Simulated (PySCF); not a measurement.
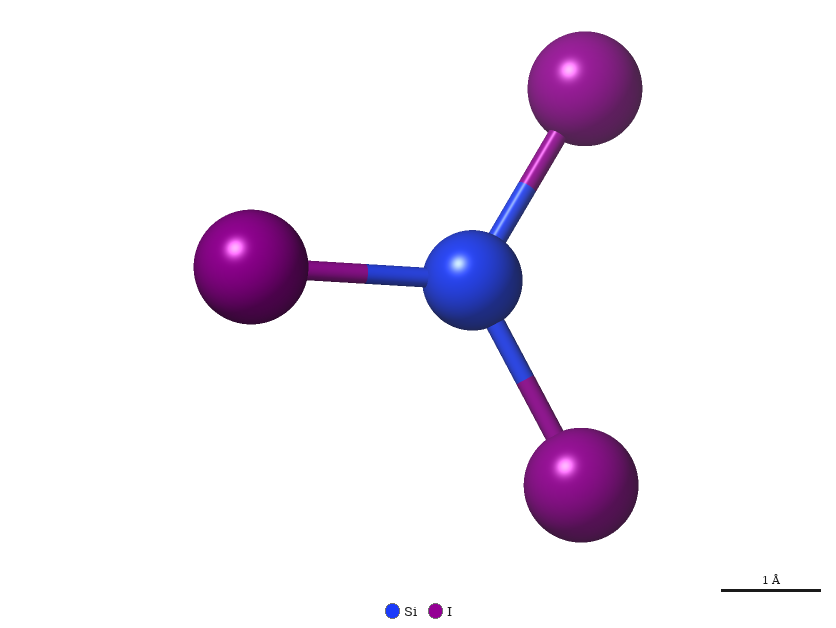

Ball-and-stick drawing of a structure.

State: charge +1, singlet. Computed geometry: PBE0/def2-SVP with core potentials optimisation.

> Which formula does it have?

SiI₃⁺, 4 atoms: 1 silicon and 3 iodine.

> Count the bonded pairs by element.

3 I–Si. Sticks follow a distance rule.

> How many atoms are distinct by symmetry?

2: 1 Si, 3 I.

> What is the point group of this geometry?

D3h.

Timing: the run behind this (4 atoms in its input) took 23 s of wall time on 4 threads (processor not recorded).
